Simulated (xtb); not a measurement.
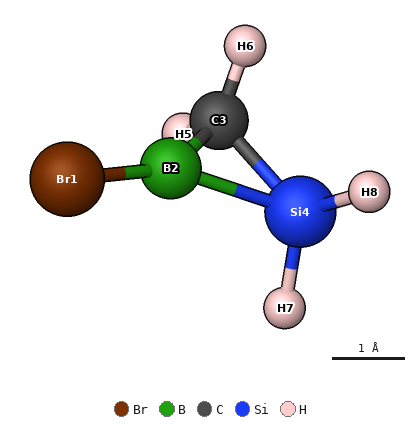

Fig. 1: The starting structure (ball-and-stick view, seen at a tilt; atoms are numbered from 1 in the order of the input). Bond lengths as drawn: B–Br 1.93 Å, B–C 1.55 Å, B–Si 2.08 Å, C–H 1.12 to 1.13 Å, C–Si 1.77 Å and H–Si 1.46 to 1.48 Å.

# Run report: CH4BBrSi, geometry relaxation (part 1 of 4)

System: CH4BBrSi, SMILES BrB1C[SiH2]1.
Method: GFN2-xTB (xtb 6.7.1 later snapshot).

The geometry: force field.

Input file (coord)
```
$coord
     -5.007585257646      2.184145454842     -1.183724444466  br
     -1.691493854153      0.891383812986     -0.356213374492  b
      1.003444572176      1.228699926232      0.717151064295  c
      1.021774915585     -1.962669553036     -0.253034328087  si
      2.290726008271      2.437179782930     -0.473943312056  h
      1.096986015345      1.543150353369      2.817014733980  h
      1.524253092123     -2.594404996499     -2.882966175729  h
     -0.063872743012     -3.835388142540      1.510269118801  h
$end
```

File xtb.inp
```
$chrg 0
$spin 0
$end
```

Run on 1 thread of Arm Neoverse V1, 24 GiB of memory available, shared host.

Launched with:
```bash
xtb coord --json --ohess --input xtb.inp --gfn2 > xtb.out
```

Output
```
* xtb version 6.7.1
   ID    Z sym.   atoms
    1   35 br     1
    2    5 b      2
    3    6 c      3
    4   14 si     4
    5    1 h      5-8

           -------------------------------------------------
          |                Calculation Setup                |
           -------------------------------------------------

          program call               : xtb coord --json --ohess --input xtb.inp --gfn2
          coordinate file            : coord
          omp threads                :                     1

           -------------------------------------------------
          |                 G F N 2 - x T B                 |
           -------------------------------------------------

      * Hamiltonian:
        H0-scaling (s, p, d)           1.850000    2.230000    2.230000
        zeta-weighting                 0.500000
      * Dispersion:
        s8                             2.700000
        a1                             0.520000
        a2                             5.000000
        s9                             5.000000
      * Repulsion:
        kExp                           1.500000    1.000000
        rExp                           1.000000
      * Coulomb:
        alpha                          2.000000
        third order                    shell-resolved
        anisotropic                    true
        a3                             3.000000
        a5                             4.000000
        cn-shift                       1.200000
        cn-exp                         4.000000
        max-rad                        5.000000

          ...................................................
          :                      SETUP                      :
          :.................................................:
          :  # basis functions                  32          :
          :  # atomic orbitals                  30          :
          :  # shells                           14          :
          :  # electrons                        22          :
          :  max. iterations                   250          :
          :  Hamiltonian                  GFN2-xTB          :
          :  restarted?                      false          :
          :  GBSA solvation                  false          :
          :  PC potential                    false          :
          :  electronic temp.          300.0000000     K    :
          :  accuracy                    1.0000000          :
          :  -> integral cutoff          0.2500000E+02      :
          :  -> integral neglect         0.1000000E-07      :
          :  -> SCF convergence          0.1000000E-05 Eh   :
          :  -> wf. convergence          0.1000000E-03 e    :
          :  Broyden damping             0.4000000          :
          :  net charge                          0          :
          :  unpaired electrons                  0          :
          ...................................................

 iter      E             dE          RMSdq      gap      omega  full diag
   1    -10.9398563 -0.109399E+02  0.101E+01    2.16       0.0  T
   2    -10.8173634  0.122493E+00  0.109E+01    0.37       1.0  T
   3    -11.1873378 -0.369974E+00  0.498E+00    1.58       1.0  T
   4    -11.1859479  0.138989E-02  0.341E+00    1.20       1.0  T
   5    -11.2195199 -0.335720E-01  0.128E+00    1.48       1.0  T
   6    -11.2221080 -0.258804E-02  0.809E-01    1.53       1.0  T
   7    -11.2224502 -0.342231E-03  0.423E-01    1.53       1.0  T
   8    -11.2226733 -0.223119E-03  0.221E-01    1.56       1.0  T
   9    -11.2227374 -0.640605E-04  0.150E-01    1.55       1.0  T
  10    -11.2227371  0.284972E-06  0.980E-02    1.56       1.0  T
  11    -11.2227691 -0.319889E-04  0.371E-02    1.55       1.0  T
  12    -11.2227690  0.113242E-06  0.200E-02    1.55       1.8  T
  13    -11.2227701 -0.115615E-05  0.574E-03    1.55       6.2  T
  14    -11.2227703 -0.167511E-06  0.136E-03    1.55      26.1  T
  15    -11.2227703  0.724133E-08  0.143E-03    1.55      24.6  T
  16    -11.2227703 -0.832707E-08  0.233E-04    1.55     151.9  T
  17    -11.2227703  0.220268E-11  0.101E-04    1.55     351.7  T

   *** convergence criteria satisfied after 17 iterations ***

         #    Occupation            Energy/Eh            Energy/eV
      -------------------------------------------------------------
         1        2.0000           -0.8223277             -22.3767
       ...           ...                  ...                  ...
         5        2.0000           -0.4875378             -13.2666
         6        2.0000           -0.4597167             -12.5095
         7        2.0000           -0.4395589             -11.9610
         8        2.0000           -0.4270232             -11.6199
         9        2.0000           -0.4211340             -11.4596
        10        2.0000           -0.4063121             -11.0563
        11        2.0000           -0.3183061              -8.6616 (HOMO)
        12                         -0.2614701              -7.1150 (LUMO)
        13                         -0.2284573              -6.2166
        14                         -0.1683180              -4.5802
        15                         -0.1393877              -3.7929
        16                         -0.1188270              -3.2334
       ...                                ...                  ...
        30                          0.7374737              20.0677
      -------------------------------------------------------------
                  HL-Gap            0.0568360 Eh            1.5466 eV
             Fermi-level           -0.2898881 Eh           -7.8883 eV

 SCC (total)                   0 d,  0 h,  0 min,  0.006 sec
 SCC setup                      ...        0 min,  0.000 sec (  1.216%)
 Dispersion                     ...        0 min,  0.000 sec (  0.550%)
 classical contributions        ...        0 min,  0.000 sec (  0.126%)
 integral evaluation            ...        0 min,  0.001 sec ( 12.261%)
 iterations                     ...        0 min,  0.004 sec ( 64.462%)
 molecular gradient             ...        0 min,  0.001 sec ( 19.912%)
 printout                       ...        0 min,  0.000 sec (  1.211%)

         :::::::::::::::::::::::::::::::::::::::::::::::::::::
         ::                     SUMMARY                     ::
         :::::::::::::::::::::::::::::::::::::::::::::::::::::
         :: total energy             -11.124410853561 Eh    ::
         :: gradient norm              0.148189900305 Eh/a0 ::
         :: HOMO-LUMO gap              1.546587185323 eV    ::
         ::.................................................::
         :: SCC energy               -11.222766450039 Eh    ::
         :: -> isotropic ES            0.034401374365 Eh    ::
         :: -> anisotropic ES          0.002487374523 Eh    ::
         :: -> anisotropic XC         -0.003348552840 Eh    ::
         :: -> dispersion             -0.004639681514 Eh    ::
         :: repulsion energy           0.098355596477 Eh    ::
         :: add. restraining           0.000000000000 Eh    ::
         :: total charge              -0.000000000000 e     ::
         :::::::::::::::::::::::::::::::::::::::::::::::::::::

      -----------------------------------------------------------
     |                   =====================                   |
     |                        A N C O P T                        |
     |                   =====================                   |
     |               Approximate Normal Coordinate               |
     |                Rational Function Optimizer                |
      -----------------------------------------------------------

          ...................................................
          :                      SETUP                      :
          :.................................................:
          :   optimization level            normal          :
          :   max. optcycles                   200          :
          :   ANC micro-cycles                  20          :
          :   degrees of freedom                18          :
          :.................................................:
          :   RF solver                   davidson          :
          :   write xtbopt.log                true          :
          :   linear?                        false          :
          :   energy convergence         0.5000000E-05 Eh   :
          :   grad. convergence          0.1000000E-02 Eh/α :
          :   maximum RF displ.          1.0000000          :
          :   Hlow (freq-cutoff)         0.1000000E-01      :
          :   Hmax (freq-cutoff)         5.0000000          :
          :   S6 in model hess.         20.0000000          :
          ...................................................

generating ANC from exact Hessian ...
Using Lindh-Hessian (1995)
 Shifting diagonal of input Hessian by    9.9624264931162648E-003
 Lowest  eigenvalues of input Hessian
    0.000000    0.000000    0.000000    0.000000    0.000000    0.000000
    0.010000    0.016897    0.017826    0.032082    0.032705    0.042052
    0.059499    0.086777    0.101424    0.111318    0.205147    0.270300
 Highest eigenvalues
    0.327271    0.611813    0.660711    0.932813    1.036716    1.322978

........................................................................
.............................. CYCLE    1 ..............................
........................................................................

 iter      E             dE          RMSdq      gap      omega  full diag
   1    -11.2227703 -0.112228E+02  0.395E-05    1.55       0.0  T
   2    -11.2227703  0.660805E-12  0.262E-05    1.55    1349.1  T
   3    -11.2227703 -0.753175E-12  0.253E-05    1.55    1397.0  T
     SCC iter.                  ...        0 min,  0.001 sec
     gradient                   ...        0 min,  0.001 sec
 * total energy  :   -11.1244109 Eh     change       -0.4702017E-10 Eh
   gradient norm :     0.1481900 Eh/α   predicted     0.0000000E+00 (-100.00%)
   displ. norm   :     0.4819883 α      lambda       -0.4323043E-01
   maximum displ.:     0.2448569 α      in ANC's #2, #11, #10, ...

........................................................................
.............................. CYCLE    2 ..............................
........................................................................

 iter      E             dE          RMSdq      gap      omega  full diag
   1    -11.2480206 -0.112480E+02  0.141E+00    1.87       0.0  T
   2    -11.2485235 -0.502846E-03  0.107E+00    1.76       1.0  T
   3    -11.2476018  0.921638E-03  0.613E-01    1.87       1.0  T
   4    -11.2486058 -0.100402E-02  0.286E-01    1.75       1.0  T
   5    -11.2490229 -0.417069E-03  0.126E-01    1.79       1.0  T
   6    -11.2490336 -0.106859E-04  0.791E-02    1.79       1.0  T
   7    -11.2490384 -0.481930E-05  0.464E-02    1.79       1.0  T
   8    -11.2490419 -0.351277E-05  0.159E-02    1.79       2.2  T
   9    -11.2490422 -0.272161E-06  0.770E-03    1.78       4.6  T
  10    -11.2490423 -0.865084E-07  0.317E-03    1.79      11.2  T
  11    -11.2490423 -0.587462E-08  0.109E-03    1.79      32.5  T
  12    -11.2490423 -0.102931E-08  0.174E-04    1.79     203.6  T
  13    -11.2490423 -0.253007E-10  0.593E-05    1.79     596.0  T
     SCC iter.                  ...        0 min,  0.002 sec
     gradient                   ...        0 min,  0.001 sec
 * total energy  :   -11.1567996 Eh     change       -0.3238875E-01 Eh
   gradient norm :     0.0576284 Eh/α   predicted    -0.2663671E-01 ( -17.76%)
   displ. norm   :     0.4839317 α      lambda       -0.2022810E-01
   maximum displ.:     0.2921543 α      in ANC's #2, #11, #8, ...

........................................................................
.............................. CYCLE    3 ..............................
........................................................................

 iter      E             dE          RMSdq      gap      omega  full diag
   1    -11.2605570 -0.112606E+02  0.137E+00    2.00       0.0  T
   2    -11.2611082 -0.551211E-03  0.101E+00    1.87       1.0  T
   3    -11.2604902  0.617931E-03  0.523E-01    1.98       1.0  T
   4    -11.2614547 -0.964475E-03  0.192E-01    1.88       1.0  T
   5    -11.2616410 -0.186318E-03  0.732E-02    1.91       1.0  T
   6    -11.2616513 -0.102413E-04  0.353E-02    1.91       1.0  T
   7    -11.2616516 -0.348736E-06  0.216E-02    1.91       1.6  T
   8    -11.2616523 -0.668113E-06  0.536E-03    1.90       6.6  T
   9    -11.2616523 -0.268866E-07  0.268E-03    1.90      13.2  T
  10    -11.2616523 -0.845136E-08  0.163E-03    1.90      21.7  T
  11    -11.2616523 -0.363820E-08  0.448E-04    1.90      79.0  T
  12    -11.2616523 -0.142355E-09  0.172E-04    1.90     205.8  T
     SCC iter.                  ...        0 min,  0.002 sec
     gradient                   ...        0 min,  0.001 sec
 * total energy  :   -11.1655735 Eh     change       -0.8773927E-02 Eh
   gradient norm :     0.0436353 Eh/α   predicted    -0.1248265E-01 (  42.27%)
   displ. norm   :     0.1903880 α      lambda       -0.4259303E-02
   maximum displ.:     0.1411731 α      in ANC's #4, #2, #12, ...

........................................................................
.............................. CYCLE    4 ..............................
........................................................................

 iter      E             dE          RMSdq      gap      omega  full diag
   1    -11.2649366 -0.112649E+02  0.475E-01    1.93       0.0  T
   2    -11.2649509 -0.143392E-04  0.432E-01    1.97       1.0  T
   3    -11.2648293  0.121611E-03  0.189E-01    1.93       1.0  T
   4    -11.2650068 -0.177513E-03  0.847E-02    1.96       1.0  T
   5    -11.2650233 -0.165527E-04  0.270E-02    1.95       1.3  T
   6    -11.2650236 -0.265835E-06  0.160E-02    1.95       2.2  T
   7    -11.2650238 -0.229218E-06  0.656E-03    1.95       5.4  T
   8    -11.2650239 -0.559264E-07  0.320E-03    1.95      11.0  T
   9    -11.2650239 -0.100456E-07  0.137E-03    1.95      25.8  T
  10    -11.2650239 -0.166849E-08  0.527E-04    1.95      67.1  T
  11    -11.2650239 -0.271212E-09  0.303E-04    1.95     116.5  T
     SCC iter.                  ...        0 min,  0.002 sec
     gradient                   ...        0 min,  0.001 sec
 * total energy  :   -11.1681819 Eh     change       -0.2608404E-02 Eh
   gradient norm :     0.0131664 Eh/α   predicted    -0.2206848E-02 ( -15.39%)
   displ. norm   :     0.2276434 α      lambda       -0.1443314E-02
   maximum displ.:     0.1930254 α      in ANC's #2, #3, #12, ...

........................................................................
.............................. CYCLE    5 ..............................
........................................................................

 iter      E             dE          RMSdq      gap      omega  full diag
   1    -11.2643227 -0.112643E+02  0.521E-01    1.97       0.0  T
   2    -11.2643317 -0.902685E-05  0.335E-01    1.95       1.0  T
   3    -11.2641431  0.188626E-03  0.210E-01    1.99       1.0  T
   4    -11.2643479 -0.204795E-03  0.412E-02    1.96       1.0  T
   5    -11.2643480 -0.756033E-07  0.330E-02    1.96       1.1  T
   6    -11.2643499 -0.192804E-05  0.108E-02    1.96       3.3  T
   7    -11.2643500 -0.106780E-06  0.604E-03    1.96       5.9  T
   8    -11.2643500 -0.340444E-07  0.276E-03    1.96      12.8  T
   9    -11.2643500 -0.694981E-08  0.137E-03    1.96      25.8  T
  10    -11.2643500 -0.283381E-08  0.506E-04    1.96      69.8  T
  11    -11.2643500 -0.227667E-09  0.250E-04    1.96     141.3  T
     SCC iter.                  ...        0 min,  0.002 sec
     gradient                   ...        0 min,  0.001 sec
 * total energy  :   -11.1690494 Eh     change       -0.8674301E-03 Eh
   gradient norm :     0.0070880 Eh/α   predicted    -0.7590536E-03 ( -12.49%)
   displ. norm   :     0.0896751 α      lambda       -0.4812942E-03
   maximum displ.:     0.0468155 α      in ANC's #11, #3, #12, ...
```

The xtb run behind this (8 atoms in its input) took 0.22 s (wall time) on one thread of Arm Neoverse V1. The machine was shared with other jobs, which can slow a run.
